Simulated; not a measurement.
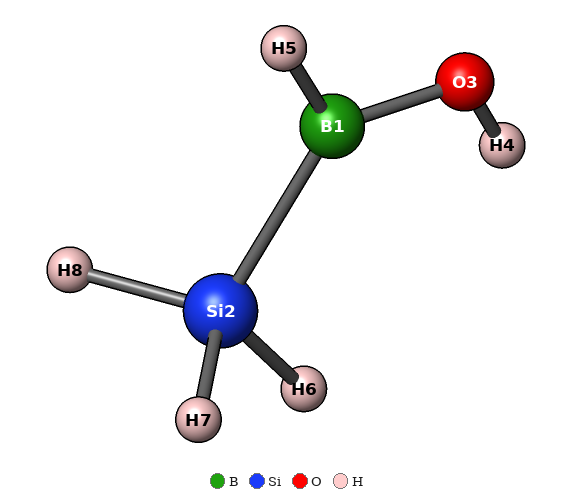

Harmonic vibrations computed with RKS PBE0-D4/def2-TZVP at a stationary point of the same level.

Minimum or transition state?

Answer. A minimum: no imaginary frequency, and the lowest mode lies at 98 cm⁻¹.

How many vibrational modes are there, and where do they lie?

Answer. 18 modes: 98, 218, 412, 500, 661, 686, 876, 886, 935, 940, 1003, 1181, 1355, 2185, 2209, 2212, 2589, 3856 cm⁻¹.

The PBE0-D4/def2-TZVP vibrational analysis behind this (8 atoms in its input) took 44 s of wall time on 2 threads (processor not recorded). The program was a development build.
